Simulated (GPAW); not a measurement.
# 2H-LaBr2 monolayer: dipole along the normal against field, fitted and tested on a withheld row

System: 2H-LaBr2 monolayer, 2 Br and 1 La in the cell. Cell as run: a = 4.150, b = 4.150, c = 21.805 Å, angles 90.0, 90.0, 120.0°, 3 atoms. From the study “2H-LaBr2 monolayer in an electric field”.

Method: GPAW, PAW setups; layer in a repeated cell with vacuum, relaxation of atoms and in-plane cell; induced dipole against applied field (GPAW 26.7.0). Settings shared by all rows: cutoff 400 eV. The cell holds an odd number of electrons, so without spin polarisation it must come out metallic and without a moment, whatever its true state. The layer's cell and atoms come from the relaxation; spin-orbit coupling and temperature are left out.

The table, with one value held back:

| field (V/Å) | dipole along the normal (e·Å) |
| --- | --- |
| -0.2 | -0.0848 |
| -0.1 | -0.0424 |
| -0.05 | -0.0212 |
| 0 | 0.0006 |
| 0.05 | 0.0212 |
| 0.1 | ? |
| 0.2 | 0.0848 |
| 0.3 | 0.1273 |

Choose a law, fit it, and give the withheld dipole along the normal (field = 0.1 V/Å).

**Law.** In a weak field the induced dipole is proportional to the field, so the points should lie on a straight line whose intercept is the permanent dipole. In symbols, p = c0 + c1 F, with dipole along the normal in e·Å.

**Fit.** Least squares on 7 rows: the means are 0.0285714 for F and 0.0122143 for the value; the sums about the means are Sxx = 0.179286 and Sxy = 0.0760271. So c1 = Sxy/Sxx = 0.424056 and c0 = 0.0122143 − c1 × 0.0285714 = 9.8406e-5.

| field (V/Å) | computed | fit | computed − fit |
| --- | --- | --- | --- |
| -0.2 | -0.0848 | -0.08471 | -0.00009 |
| -0.1 | -0.0424 | -0.04231 | -0.00009 |
| -0.05 | -0.0212 | -0.02110 | -0.00010 |
| 0 | 0.0006 | 0.00010 | 0.00050 |
| 0.05 | 0.0212 | 0.02130 | -0.00010 |
| 0.2 | 0.0848 | 0.08491 | -0.00011 |
| 0.3 | 0.1273 | 0.12732 | -0.00002 |

The slope, 0.424 e Å²/V, is the response of the cell; times 14.40 eV Å it is a polarisability volume α of 6.11 Å³. Over the cell's area of 14.92 Å², 4πα/A = 5.14 Å, which in a slab model is d (1 − 1/ε).

**Prediction.** At field = 0.1 V/Å the law predicts 0.04250 e·Å. The computed value is 0.0424 e·Å, 0.00010 below the prediction (0.2 % of it). The row lies between fitted rows, so this is an interpolation. The miss is smaller than the rms residual of the fit, 0.00021.

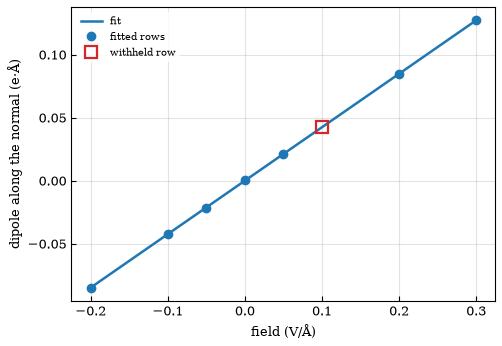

The rows, the fitted law and the withheld row.

Wall times in the study that this comes from, which may hold more runs than are used here (GPAW, whole script, PBE, LaBr2, 3 atoms, k-mesh 9×9, cutoff 400 eV): 8 runs, 17 to 69 s each, on 1 thread of AMD EPYC 7B13 (Zen 3), shared host.

[Hosts, paths, dates, database ids (printed as entryN), source tags and the programs' standing remarks are cut or masked in the printed files.]
